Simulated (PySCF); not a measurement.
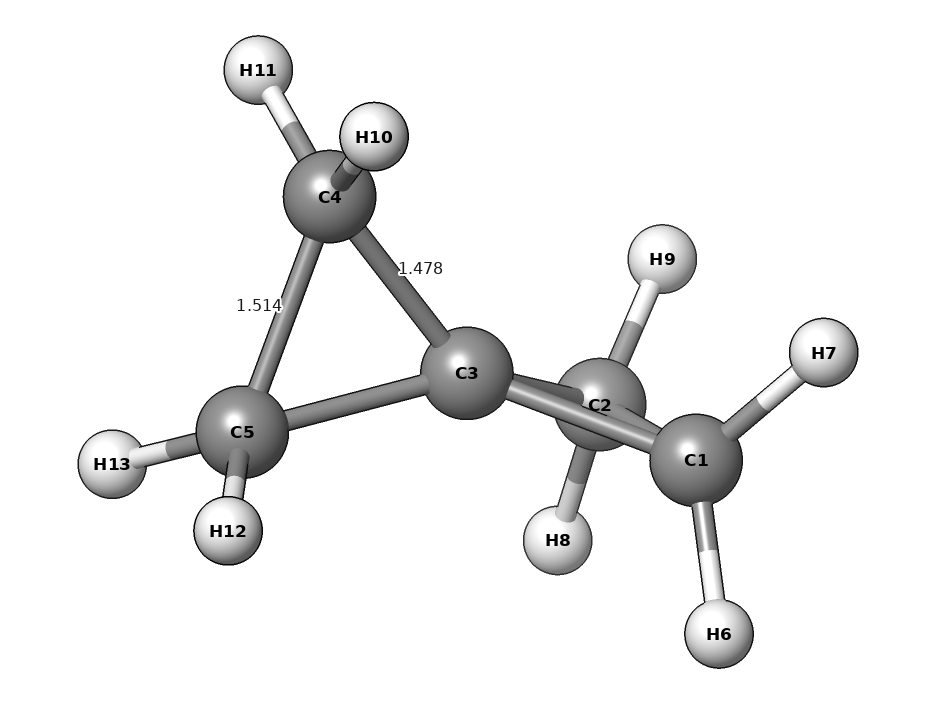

Bond lengths are marked in Å; every bond is drawn as one stick. The geometry was computed by an optimisation with GFN2-xTB. No frequency run is at hand to confirm it as a minimum.

> Assign a bond order to each marked bond.

C3–C4 single; C4–C5 single.

> Write the SMILES.

C1CC12CC2

Time and hardware: the TDDFT B3LYP/def2-SVPD run behind this (13 atoms in its input) took 15 s of wall time on one thread (processor not recorded).
